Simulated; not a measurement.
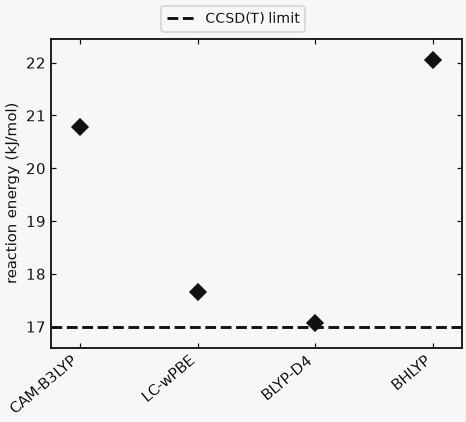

Electronic reaction energy of BSiH₄OF (FBO[SiH3]) + SiNH₅ (N[SiH3]) → BSiNH₅F (FBN[SiH3]) + SiH₄O (O[SiH3]) (SMILES in brackets) at several levels (functionals in def2-TZVPP unless a basis is named), isolated molecules at PBE0-D4 triple-zeta geometries, minima by their frequencies, no zero-point or thermal terms. The line is frozen-core CCSD(T) at the basis limit (MP2 extrapolated from triple and quadruple zeta, plus CCSD(T) less MP2 in a smaller set). No dispersion term is added to CAM-B3LYP, LC-wPBE and BHLYP.

> Which level comes closest to the line (CCSD(T) limit), and which misses most?

Closest BLYP-D4 (17.1 kJ/mol), against 17.0 kJ/mol; farthest BHLYP (22.1 kJ/mol).

> Give the values.

```tsv
level	kJ/mol	less CCSD(T) limit
CAM-B3LYP	20.8	3.8
LC-wPBE	17.7	0.7
BLYP-D4	17.1	0.1
BHLYP	22.1	5.1
CCSD(T) limit	17.0	0.0
```

Note: one conformer of each flexible molecule.
